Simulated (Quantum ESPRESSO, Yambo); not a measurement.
# Excitons of BP (honeycomb monolayer) on ever denser meshes, part 2 of 4

How far does the k mesh set the exciton binding of BP (honeycomb monolayer)?

Quantum ESPRESSO 7.5 and Yambo 5.3.0; PBE and many-body steps on it, plane waves. Known limits of the many-body steps: not at the basis limit; bindings not settled in the k mesh.

So far. Step 4 (Screening and self-energy, 9×9×1 mesh, 119 bands …): The gap on the mesh goes from 0.90 eV to 1.92 eV, a correction of +1.02 eV. Step 5 (Excitons): The lowest state lies at 1.112 eV, 0.811 eV under the direct gap.

## Step 6: Levels from G0W0

This step: Bethe-Salpeter equation on PBE with G0W0 levels, plane waves, norm-conserving pseudopotentials.

bse3.in

```
optics
bss
bse
em1s
dipoles
rim_cut
rim_w
RandQpts= 3000000
RandGvec= 100 RL
CUTGeo= "slab z"
RandGvecW= 9 RL
Chimod= "HARTREE"
BSKmod= "SEX"
BSEmod= "resonant"
BSSmod= "d"
BSENGexx= 30 Ry
BSENGBlk= 6 Ry
% BSEQptR
 1 | 1 |
%
% BSEBands
 3 | 7 |
%
% BEnRange
 0 | 5 | eV
%
% BDmRange
 0.1 | 0.1 | eV
%
BEnSteps= 101
% BLongDir
 1 | 0 | 0 |
%
% BndsRnXs
 1 | 57 |
%
NGsBlkXs= 6 Ry
% LongDrXs
 1 | 1 | 0 |
%
KfnQPdb= "E < ./gw1/ndb.QP"
WRbsWF
```

Command:

```sh
$ OMP_NUM_THREADS=1 mpirun -n 4 yambo -F bse3.in -J bse3,bse2_W -C bse3 > bse3.log
```

Log:

```text
 Yambo, version 5.3.0

 [02] CORE Variables Setup
 =========================

  [... cell, symmetries and grids as in the set-up ...]

  [02.05] Energies & Occupations
  ==============================

  [X] === General ===
  [X] Electronic Temperature                        :  0.000000  0.000000 [eV K]
  [X] Bosonic    Temperature                        :  0.000000  0.000000 [eV K]
  [X] Finite Temperature mode                       : no
  [X] El. density                                   :  0.63916E+23 [cm-3]
  [X] Fermi Level                                   : -2.490705 [eV]

  [X] === Gaps and Widths ===
  [X] Conduction Band Min                           :  0.898596 [eV]
  [X] Valence Band Max                              :  0.000000 [eV]
  [X] Filled Bands                                  :   4
  [X] Empty Bands                                   :    5  119
  [X] Direct Gap                                    :  0.898596 [eV]
  [X] Direct Gap localized at k                     :  12
  [X] Indirect Gap                                  :  0.898596 [eV]
  [X] Indirect Gap between kpts                     :  12  12
  [X] Last valence band width                       :  2.750236 [eV]
  [X] 1st conduction band width                     :  3.404645 [eV]

 [03] Transferred momenta grid and indexing
 ==========================================

 IBZ Q-points                                      :  12
 BZ  Q-points                                      :   81

 K/Q-points units:
 rlu = crystal or reduced units; cc = cartesian coordinates; iku = interal k-units

 Q [ 1]         [rlu]:  0.000000  0.000000  0.000000
 Q [ 2]         [rlu]:  0.21098E-17  0.11111       0.0000
 Q [ 3]         [rlu]:  0.42196E-17  0.22222       0.0000
[...]
[K+QP] El. density                                :  0.63916E+23 [cm-3]
  [K+QP] Fermi Level                                : -0.558172 [eV]

  [K+QP] === Gaps and Widths ===
  [K+QP] Conduction Band Min                        :  1.922338 [eV]
  [K+QP] Valence Band Max                           :  0.000000 [eV]
  [K+QP] Filled Bands                               :   4
  [K+QP] Empty Bands                                :    5  119
  [K+QP] Direct Gap                                 :  1.922338 [eV]
  [K+QP] Direct Gap localized at k                  :  12
  [K+QP] Indirect Gap                               :  1.922338 [eV]
  [K+QP] Indirect Gap between kpts                  :  12  12
  [K+QP] Last valence band width                    :  2.889939 [eV]
  [K+QP] 1st conduction band width                  :  3.717382 [eV]

  [coarse-grid] Minimum Bare Gap        [ev]:  0.898596
  [coarse-grid] Minimum Gap Correction  [ev]:  1.023742

  Eqp @ K [ 1]
  -13.69425  -4.14666  -1.67445  -1.67446   4.43255   6.10074   6.10077   6.51969
  Eqp @ K [ 2]
  -13.55407  -3.99033  -2.62483  -2.03176   4.73697   5.67318   5.85910   5.94977
  Eqp @ K [ 3]
  -13.12634  -4.63907  -3.51368  -2.74611   5.02842   5.39826   6.73165   7.13032
[...]
Eqp @ K [ 8]
  -11.56471  -7.39219  -4.28430  -1.75591   3.57864   5.28450   7.44973   8.63726
  Eqp @ K [ 9]
  -10.91325  -8.34921  -4.47949  -0.92854   2.45236   5.14527   8.85949   9.26596

 [07] Dipoles
 ============

  [07.01] Setup: observables and procedures
  =========================================

  [WARNING] [r,Vnl^pseudo] included in position and velocity dipoles.

  [WARNING] In case H contains other non local terms, these are neglected

 [08] Static Dielectric Matrix
 =============================

    [09.01.05.03] Main kernel loop
    ==============================

    [09.01.05.04] Wave-Function Phases
    ==================================

    [BSE] WF phases found       :  84.16667 [o/o]

   [09.01.06] BSE solver(s) @q1
   ============================

   [09.01.07] Diago Solver @q1
   ===========================

 [12] Game Over & Game summary
```

This step gave:

```
transitions in the window                                      : 486
direct gap of the transition levels                            : 1.922 eV
lowest state                                                   : 1.112 eV
first strong exciton (over a fiftieth of the strongest listed) : 1.112 eV
binding of the lowest state below the direct gap               : 0.8106 eV
```

The lowest state lies at 1.112 eV, 0.811 eV under the direct gap.

The Im polarisability of the sheet has structure finer than the step of the table below, so its rows give means over 0.25 eV, whole bins alone (the curve runs from 0 to 5 eV). Peaks (eV: height): BSE 1.100: 40.2, 2.400: 31.9; no electron-hole interaction 1.900: 33.7, 3.350: 34.1, 4.150: 7.86.

Sheet polarisability (bohr); field along x; broadening 0.1 eV; transition window only. Limits: finite bands, cutoff and mesh; exciton not shown settled in the k mesh. Im polarisability of the sheet against photon energy; means over each step:

| photon energy (eV) | BSE | no electron-hole interaction |
| --- | --- | --- |
| 0.25 | 0.649 | 0.179 |
| 0.50 | 1.23 | 0.236 |
| 0.75 | 3.43 | 0.329 |
| 1.00 | 21.0 | 0.503 |
| 1.25 | 17.9 | 0.897 |
| 1.50 | 3.32 | 2.19 |
| 1.75 | 1.97 | 11.8 |
| 2.00 | 3.12 | 21.6 |
| 2.25 | 16.0 | 3.84 |
| 2.50 | 19.0 | 1.63 |
| 2.75 | 4.04 | 1.60 |
| 3.00 | 1.62 | 3.48 |
| 3.25 | 2.93 | 19.5 |
| 3.50 | 1.89 | 15.5 |
| 3.75 | 0.592 | 3.08 |
| 4.00 | 0.417 | 3.51 |
| 4.25 | 0.535 | 5.25 |
| 4.50 | 1.39 | 1.19 |
| 4.75 | 0.567 | 0.618 |

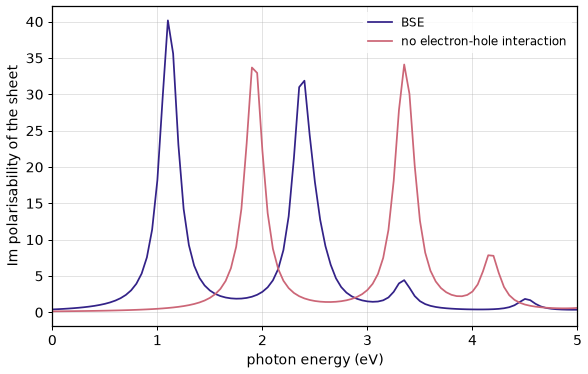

Im polarisability of the sheet against photon energy.

## Step 7: Triplet (no exchange term)

This step: Bethe-Salpeter equation on PBE with a scissors shift, plane waves, norm-conserving pseudopotentials.

bse4.in, as its differences from bse3.in of step 6:

```diff
@@ -15,3 +15,3 @@
 BSSmod= "d"
-BSENGexx= 30 Ry
+BSENGexx= 1 RL
 BSENGBlk= 6 Ry
@@ -40,3 +40,5 @@
 %
-KfnQPdb= "E < ./gw1/ndb.QP"
+% KfnQP_E
+ 1.024 | 1.0 | 1.0 |
+%
 WRbsWF
```

Command:

```sh
$ OMP_NUM_THREADS=1 mpirun -n 4 yambo -F bse4.in -J bse4,bse2_W -C bse4 > bse4.log
```

Log:

```text
 Yambo, version 5.3.0

 [02] CORE Variables Setup
 =========================

  [... cell, symmetries and grids as in the set-up ...]

  [02.05] Energies & Occupations
  ==============================

  [X] === General ===
  [X] Electronic Temperature                        :  0.000000  0.000000 [eV K]
  [X] Bosonic    Temperature                        :  0.000000  0.000000 [eV K]
  [X] Finite Temperature mode                       : no
  [X] El. density                                   :  0.63916E+23 [cm-3]
  [X] Fermi Level                                   : -2.490705 [eV]

  [X] === Gaps and Widths ===
  [X] Conduction Band Min                           :  0.898596 [eV]
  [X] Valence Band Max                              :  0.000000 [eV]
  [X] Filled Bands                                  :   4
  [X] Empty Bands                                   :    5  119
  [X] Direct Gap                                    :  0.898596 [eV]
  [X] Direct Gap localized at k                     :  12
  [X] Indirect Gap                                  :  0.898596 [eV]
  [X] Indirect Gap between kpts                     :  12  12
  [X] Last valence band width                       :  2.750236 [eV]
  [X] 1st conduction band width                     :  3.404645 [eV]

 [03] Transferred momenta grid and indexing
 ==========================================

 IBZ Q-points                                      :  12
 BZ  Q-points                                      :   81

 K/Q-points units:
 rlu = crystal or reduced units; cc = cartesian coordinates; iku = interal k-units

 Q [ 1]         [rlu]:  0.000000  0.000000  0.000000
 Q [ 2]         [rlu]:  0.21098E-17  0.11111       0.0000
 Q [ 3]         [rlu]:  0.42196E-17  0.22222       0.0000
[...]
[K+QP] El. density                                :  0.63916E+23 [cm-3]
  [K+QP] Fermi Level                                :  0.000000 [eV]

  [K+QP] === Gaps and Widths ===
  [K+QP] Conduction Band Min                        :  1.922596 [eV]
  [K+QP] Valence Band Max                           :  0.000000 [eV]
  [K+QP] Filled Bands                               :   4
  [K+QP] Empty Bands                                :    5  119
  [K+QP] Direct Gap                                 :  1.922596 [eV]
  [K+QP] Direct Gap localized at k                  :  12
  [K+QP] Indirect Gap                               :  1.922596 [eV]
  [K+QP] Indirect Gap between kpts                  :  12  12
  [K+QP] Last valence band width                    :  2.750236 [eV]
  [K+QP] 1st conduction band width                  :  3.404645 [eV]

  [coarse-grid] Minimum Bare Gap        [ev]:  0.898596
  [coarse-grid] Minimum Gap Correction  [ev]:  1.024000

  Eqp @ K [ 1]
  -13.68544  -4.13785  -1.66564  -1.66564   4.78202   5.68013   5.68013   6.09904
  Eqp @ K [ 2]
  -13.49835  -3.93461  -2.56911  -2.00883   4.97889   5.38360   6.33097   6.42164
  Eqp @ K [ 3]
  -12.94703  -4.45976  -3.33437  -2.68954   4.70386   5.74477   6.66276   7.06142
[...]
Eqp @ K [ 8]
  -11.45003  -7.27751  -4.16962  -1.67762   3.54484   4.98292   7.72864   8.91618
  Eqp @ K [ 9]
  -10.79020  -8.22616  -4.35644  -0.89914   2.47600   4.85511   8.96404   9.37051

 [07] Dipoles
 ============

  [07.01] Setup: observables and procedures
  =========================================

  [WARNING] [r,Vnl^pseudo] included in position and velocity dipoles.

  [WARNING] In case H contains other non local terms, these are neglected

 [08] Static Dielectric Matrix
 =============================

    [09.01.05.03] Main kernel loop
    ==============================

    [09.01.05.04] Wave-Function Phases
    ==================================

    [BSE] WF phases found       :  84.16667 [o/o]

   [09.01.06] BSE solver(s) @q1
   ============================

   [09.01.07] Diago Solver @q1
   ===========================

 [12] Game Over & Game summary
```

The lowest triplet lies at 1.093 eV; without spin-orbit coupling triplets are dark, so no spectrum is read.

## Step 8: Beyond Tamm-Dancoff

bse5.in, as its differences from bse4.in of step 7:

```diff
@@ -13,5 +13,5 @@
 BSKmod= "SEX"
-BSEmod= "resonant"
+BSEmod= "coupling"
 BSSmod= "d"
-BSENGexx= 1 RL
+BSENGexx= 30 Ry
 BSENGBlk= 6 Ry
```

Command:

```sh
$ OMP_NUM_THREADS=1 mpirun -n 4 yambo -F bse5.in -J bse5,bse2_W -C bse5 > bse5.log
```

Log:

```text
 Yambo, version 5.3.0

 [02] CORE Variables Setup
 =========================

  [... cell, symmetries and grids as in the set-up ...]

  [02.05] Energies & Occupations
  ==============================

  [X] === General ===
  [X] Electronic Temperature                        :  0.000000  0.000000 [eV K]
  [X] Bosonic    Temperature                        :  0.000000  0.000000 [eV K]
  [X] Finite Temperature mode                       : no
  [X] El. density                                   :  0.63916E+23 [cm-3]
[...]
=========================================

  [WARNING] [r,Vnl^pseudo] included in position and velocity dipoles.

  [WARNING] In case H contains other non local terms, these are neglected

 [08] Static Dielectric Matrix
 =============================

    [09.01.05.03] Main kernel loop
    ==============================

    [09.01.05.04] Wave-Function Phases
    ==================================

    [BSE] WF phases found       :  84.16667 [o/o]

   [09.01.06] BSE solver(s) @q1
   ============================

   [09.01.07] Diago Solver @q1
   ===========================

   [WARNING] Parallel non-herm diag not yet implemented. Switching to LK

 [12] Game Over & Game summary
```

Numbers from this step:

| Property | Result |
| --- | --- |
| transitions in the window | 486 |
| direct gap of the transition levels | 1.923 eV |
| lowest state | 1.111 eV |
| first strong exciton (over a fiftieth of the strongest listed) | 1.111 eV |
| binding of the lowest state below the direct gap | 0.8117 eV |

The lowest state lies at 1.111 eV, 0.812 eV under the direct gap.

## Step 9: Finite momentum (q 2)

bse6.in, as its differences from bse5.in of step 8:

```diff
@@ -13,3 +13,3 @@
 BSKmod= "SEX"
-BSEmod= "coupling"
+BSEmod= "resonant"
 BSSmod= "d"
@@ -18,3 +18,3 @@
 % BSEQptR
- 1 | 1 |
+ 2 | 2 |
 %
```

Command:

```sh
$ OMP_NUM_THREADS=1 mpirun -n 4 yambo -F bse6.in -J bse6,bse2_W -C bse6 > bse6.log
```

Log:

```text
 Yambo, version 5.3.0

 [02] CORE Variables Setup
 =========================

  [... cell, symmetries and grids as in the set-up ...]

  [02.05] Energies & Occupations
  ==============================

  [X] === General ===
  [X] Electronic Temperature                        :  0.000000  0.000000 [eV K]
  [X] Bosonic    Temperature                        :  0.000000  0.000000 [eV K]
  [X] Finite Temperature mode                       : no
  [X] El. density                                   :  0.63916E+23 [cm-3]
[...]
[07] Dipoles
 ============

  [07.01] Setup: observables and procedures
  =========================================

  [WARNING] [r,Vnl^pseudo] included in position and velocity dipoles.

  [WARNING] In case H contains other non local terms, these are neglected

 [08] Static Dielectric Matrix
 =============================

    [09.01.05.03] Main kernel loop
    ==============================

    [09.01.05.04] Wave-Function Phases
    ==================================

    [BSE] WF phases found       :  84.16667 [o/o]

   [09.01.06] BSE solver(s) @q2
   ============================

   [09.01.07] Diago Solver @q2
   ===========================

 [12] Game Over & Game summary
```

This step gave:

```
transitions in the window                                      : 486
lowest state                                                   : 1.757 eV
first strong exciton (over a fiftieth of the strongest listed) : 1.878 eV
```

The lowest state lies at 1.757 eV.

The Im polarisability of the sheet has structure finer than the step of the table below, so its rows give means over 0.25 eV, whole bins alone (the curve runs from 0 to 5 eV). Peaks (eV: height): BSE 4.250: 5.19; no electron-hole interaction 2.800: 1.17, 3.850: 1.42.

Sheet polarisability (bohr); longitudinal response along q; broadening 0.1 eV; transition window only; momentum transfer q number 2. Limits: finite bands, cutoff and mesh; exciton not shown settled in the k mesh. Table of Im polarisability of the sheet by photon energy; means over each step:

| photon energy (eV) | BSE | no electron-hole interaction |
| --- | --- | --- |
| 0.25 | 0.0153 | 0.0178 |
| 0.50 | 0.0173 | 0.0196 |
| 0.75 | 0.0200 | 0.0219 |
| 1.00 | 0.0241 | 0.0247 |
| 1.25 | 0.0312 | 0.0283 |
| 1.50 | 0.0472 | 0.0334 |
| 1.75 | 0.120 | 0.0409 |
| 2.00 | 0.425 | 0.0537 |
| 2.25 | 0.196 | 0.0819 |
| 2.50 | 0.183 | 0.197 |
| 2.75 | 0.375 | 0.803 |
| 3.00 | 0.469 | 0.419 |
| 3.25 | 0.367 | 0.350 |
| 3.50 | 0.560 | 0.891 |
| 3.75 | 0.621 | 1.15 |
| 4.00 | 1.44 | 0.827 |
| 4.25 | 4.02 | 0.879 |
| 4.50 | 2.47 | 0.922 |
| 4.75 | 0.742 | 1.93 |

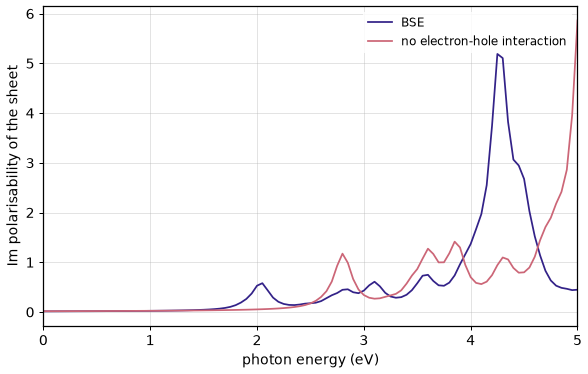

Im polarisability of the sheet against photon energy.

## Step 10: Finite momentum (q 3)

bse7.in, as its differences from bse6.in of step 9:

```diff
@@ -18,3 +18,3 @@
 % BSEQptR
- 2 | 2 |
+ 3 | 3 |
 %
```

Command:

```sh
$ OMP_NUM_THREADS=1 mpirun -n 4 yambo -F bse7.in -J bse7,bse2_W -C bse7 > bse7.log
```

Log:

```text
 Yambo, version 5.3.0

 [02] CORE Variables Setup
 =========================

  [... cell, symmetries and grids as in the set-up ...]

  [02.05] Energies & Occupations
  ==============================

  [X] === General ===
  [X] Electronic Temperature                        :  0.000000  0.000000 [eV K]
  [X] Bosonic    Temperature                        :  0.000000  0.000000 [eV K]
  [X] Finite Temperature mode                       : no
  [X] El. density                                   :  0.63916E+23 [cm-3]
[...]
[07] Dipoles
 ============

  [07.01] Setup: observables and procedures
  =========================================

  [WARNING] [r,Vnl^pseudo] included in position and velocity dipoles.

  [WARNING] In case H contains other non local terms, these are neglected

 [08] Static Dielectric Matrix
 =============================

    [09.01.05.03] Main kernel loop
    ==============================

    [09.01.05.04] Wave-Function Phases
    ==================================

    [BSE] WF phases found       :  84.16667 [o/o]

   [09.01.06] BSE solver(s) @q3
   ============================

   [09.01.07] Diago Solver @q3
   ===========================

 [12] Game Over & Game summary
```

Numbers from this step:

* transitions in the window: 486
* lowest state: 2.360 eV
* first strong exciton (over a fiftieth of the strongest listed): 2.471 eV

The lowest state lies at 2.360 eV.

## Step 11: RPA with local fields (no direct term)

bse8.in

```
optics
bss
bse
em1s
dipoles
rim_cut
rim_w
RandQpts= 3000000
RandGvec= 100 RL
CUTGeo= "slab z"
RandGvecW= 9 RL
Chimod= "HARTREE"
BSKmod= "HARTREE"
BSEmod= "resonant"
BSSmod= "h"
BSENGexx= 30 Ry
BSENGBlk= 6 Ry
% BSEQptR
 1 | 1 |
%
% BSEBands
 2 | 7 |
%
% BEnRange
 0 | 7 | eV
%
% BDmRange
 0.1 | 0.1 | eV
%
BEnSteps= 141
% BLongDir
 1 | 0 | 0 |
%
% BndsRnXs
 1 | 57 |
%
NGsBlkXs= 6 Ry
% LongDrXs
 1 | 1 | 0 |
%
% KfnQP_E
 1.024 | 1.0 | 1.0 |
%
BSHayTrs= -0.02
```

Command:

```sh
$ OMP_NUM_THREADS=1 mpirun -n 4 yambo -F bse8.in -J bse8,bse2_W -C bse8 > bse8.log
```

Log:

```text
 Yambo, version 5.3.0

 [02] CORE Variables Setup
 =========================

  [... cell, symmetries and grids as in the set-up ...]

  [02.05] Energies & Occupations
  ==============================

  [X] === General ===
  [X] Electronic Temperature                        :  0.000000  0.000000 [eV K]
  [X] Bosonic    Temperature                        :  0.000000  0.000000 [eV K]
  [X] Finite Temperature mode                       : no
  [X] El. density                                   :  0.63916E+23 [cm-3]
[...]
q_min[ 1 ]:  0.11111      0.63699E-12   0.0000     [rlu]
     0.111111  0.055556  0.000000 [iku]
    q_min[ 2 ]:  0.21098E-17  0.11111       0.0000     [rlu]
    -0.79863E-11  0.11111       0.0000     [iku]
    G-vectors :   9

    [09.01.05.02] Main kernel loop
    ==============================

   [09.01.06] BSE solver(s) @q1
   ============================

   [09.01.07] Haydock Solver in the optics basis @q1 using the hermitian scheme
   ============================================================================

   Accuracy (requested)      : -0.020000 [o/o]
   Accuracy (reached)        :  0.006700 [o/o]
   Iterations                :  31

 [12] Game Over & Game summary
```

This step gave:

| Quantity | Value |
| --- | --- |
| transitions in the window | 729 |
| direct gap of the transition levels | 1.923 eV |

(Continued in part 3 of 4.)

[Paths, hosts, dates, memory and timing lines, banners, echoed tables and standing remarks are left out of the program output.]

[Logs are printed without paths, hosts, clocks, repeated set-up lines and the standing remarks that a program may print on its own settings, such as how far it seeks lower states.]

[Runs of the session that timed out or met a known fault of the program may be left out.]

[Hosts, paths, dates, database ids (printed as entryN), source tags and the programs' standing remarks are cut or masked in the printed files.]
